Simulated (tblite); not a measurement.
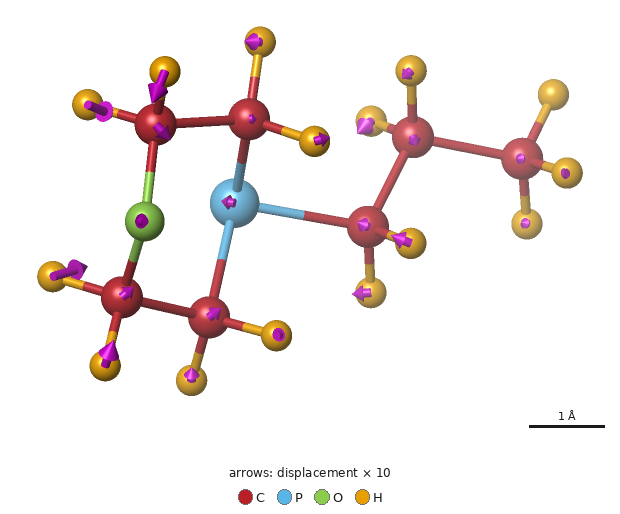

This is a relaxation of C7H15OP. The starting structure is drawn; purple arrows show the displacements, 10 times their true length. The two geometries are superimposed by the best rigid fit.

Style: ball-and-stick. Shown from a free direction.

The calculation used GFN2-xTB geometry optimisation, gas phase (tblite 0.8.0). 

Q: Atoms of which element are displaced furthest, and by how much?

A: Hydrogen: up to 0.068 Å, against 0.029 Å for carbon.

Q: What did the optimiser do to the structure, and how much energy did it gain?

A: The largest move after the best rigid fit is that of an H atom, 0.068 Å. By element the largest moves are H 0.068 Å, C 0.029 Å, O 0.020 Å, P 0.020 Å. Some distances before and after: C–O 1.431 → 1.407 Å, C–H 1.110 → 1.094 Å, C–H 1.087 → 1.102 Å, C–C 1.537 → 1.524 Å. Among the angles between lasting bonds that change: C–C–H 112.6° → 109.5°, C–C–H 112.4° → 109.5°. The energy falls by 0.076 eV in 23 geometry steps.

The GFN2-xTB geometry optimisation behind this (24 atoms in its input) needed 0.18 s on one thread of Arm Neoverse V2, with a peak memory of 0.18 GiB. The host was shared, so the time is rough.
